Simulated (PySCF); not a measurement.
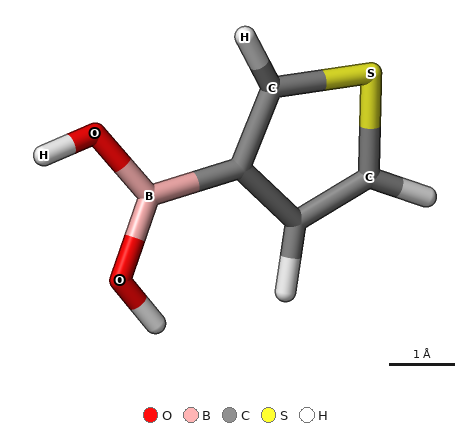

**Figure 1.** The input geometry (stick view, seen at a tilt). Bond lengths as drawn: B–C 1.57 Å, B–O 1.33 to 1.38 Å, C–C 1.35 to 1.46 Å, C–H 1.05 to 1.11 Å, C–S 1.71 to 1.73 Å and H–O 0.94 to 0.96 Å.

**NMR shielding calculation of C4H5BO2S**

System: C4H5BO2S (thiophene-3-boronic acid), SMILES OB(O)c1ccsc1.
Method: GIAO PBE/STO-3G NMR shielding, non-relativistic, gas phase (PySCF 2.14.0).

Some settings of this run were made unusual or wrong on purpose. The geometry comes from this level: GFN2-xTB, MD frame at 1350 fs, 300 K.

### Output
```
coarse grid: 12328 points
cycle   1  E = -719.6395750021  dE =  1.326e+00  |g| = 6.876e-01  |ddm| = 5.241e+00
cycle   2  E = -719.4452607515  dE =  1.943e-01  |g| = 1.053e+00  |ddm| = 2.302e+00
cycle   3  E = -719.7958141913  dE = -3.506e-01  |g| = 1.297e-01  |ddm| = 1.494e+00
cycle   4  E = -719.8003131135  dE = -4.499e-03  |g| = 7.265e-02  |ddm| = 2.693e-01
cycle   5  E = -719.8019563102  dE = -1.643e-03  |g| = 1.640e-02  |ddm| = 1.092e-01
cycle   6  E = -719.8020223438  dE = -6.603e-05  |g| = 8.657e-03  |ddm| = 3.179e-02
cycle   7  E = -719.8020465136  dE = -2.417e-05  |g| = 1.560e-03  |ddm| = 1.321e-02
cycle   8  E = -719.8020472232  dE = -7.095e-07  |g| = 6.896e-04  |ddm| = 3.176e-03
final grid: 117064 points
cycle   9  E = -719.7481204355  dE =  2.956e-05  |g| = 1.446e-02  |ddm| = 3.672e-02
cycle  10  E = -719.7479264757  dE =  1.940e-04  |g| = 2.720e-02  |ddm| = 6.182e-02
cycle  11  E = -719.7481886512  dE = -2.622e-04  |g| = 3.656e-03  |ddm| = 4.382e-02
cycle  12  E = -719.7481933935  dE = -4.742e-06  |g| = 4.676e-04  |ddm| = 5.476e-03
cycle  13  E = -719.7481934655  dE = -7.209e-08  |g| = 1.640e-04  |ddm| = 9.031e-04
cycle  14  E = -719.7481934740  dE = -8.463e-09  |g| = 3.780e-05  |ddm| = 2.652e-04
cycle  15  E = -719.7481934743  dE = -2.738e-10  |g| = 2.559e-05  |ddm| = 8.435e-05
```

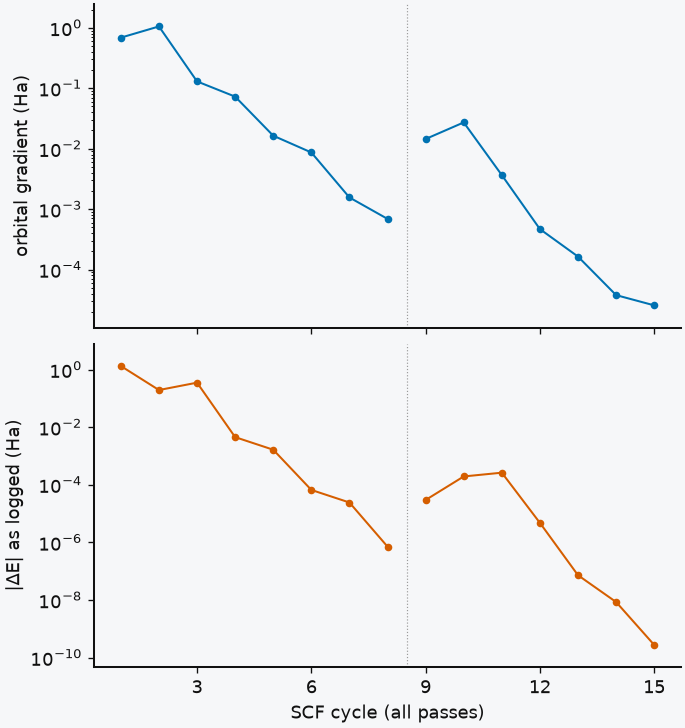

**Figure 2.** Convergence of the self-consistent field: orbital gradient and size of the energy change against the SCF cycle. The dotted line marks the change from a coarse to the final integration grid. The first 8 cycles use a coarse grid, the final grid takes over at cycle 9, and the field converges after 15 cycles in all.

```
converged SCF energy = -719.7481934743

GIAO shielding tensors (ppm)
atom      isotropic    diamagn.    paramagn.     s11        s22        s33       span
  0 O      277.122     375.506     -98.384    156.545    295.029    379.792    223.247
  1 B      107.153     203.685     -96.531     92.956    109.739    118.765     25.809
  2 O      277.166     374.625     -97.459    189.384    267.438    374.674    185.290
  3 C      122.469     255.776    -133.307     67.848     98.756    200.802    132.954
  4 C      126.529     257.204    -130.675     71.106    120.453    188.030    116.924
  5 C      121.137     257.856    -136.719     52.965    117.783    192.664    139.699
  6 S      495.379    1044.591    -549.212    419.252    471.190    595.696    176.444
  7 C      114.116     259.273    -145.158     42.025    116.749    183.573    141.548
  8 H       29.070      30.917      -1.848     24.298     27.975     34.936     10.638
  9 H       28.878      27.682       1.196     25.224     25.515     35.895     10.671
 10 H       26.625      32.160      -5.535     23.134     27.289     29.452      6.318
 11 H       27.034      31.805      -4.771     24.039     27.268     29.795      5.756
 12 H       25.664      31.439      -5.775     21.759     26.851     28.383      6.623
```

The run was set up as follows.

### Input
```
{"job": {"kind": "nmr", "xc": "PBE", "basis": "STO-3G", "pop": false}, "charge": 0, "multiplicity": 1}
O      2.880253    -1.309660    -0.290178
B      2.159352    -0.234109     0.193318
O      2.755436     0.568773     1.065739
C      0.657111     0.059380    -0.134539
C     -0.297161    -0.907562    -0.678336
C     -1.507852    -0.331080    -0.835583
S     -1.591384     1.290455    -0.285945
C      0.084850     1.250927     0.136626
H      2.398762    -1.956735    -0.781584
H      3.699908     0.392093     1.138128
H     -0.018821    -1.912676    -1.071454
H     -2.388419    -0.671751    -1.296456
H      0.589084     2.169504     0.477084
```

The first line tells a small driver script what to run in PySCF; the rest is the geometry in Å.

Launch command:
```bash
OMP_NUM_THREADS=1 python <driver script> task.json out
```

### Outcome

```csv
quantity,value
outcome,converged
total energy,−719.748193 hartree
HOMO,−3.21 eV
LUMO,2.12 eV
dipole moment,0.84 D
"isotropic shielding, O",277.1 ppm
"isotropic shielding, B",107.2 ppm
"isotropic shielding, C",114.1 to 126.5 ppm
"isotropic shielding, S",495.4 ppm
"isotropic shielding, H",25.7 to 29.1 ppm
hardware,"1 CPU thread, shared host"
wall time,7.4 s
peak memory,0.48 GiB
```

Some settings of this run were drawn to be unusual or wrong. It converged; results that depend on the unusual settings are not reference values.

Hardware: one thread of Arm Neoverse V1. The machine was shared with other jobs.
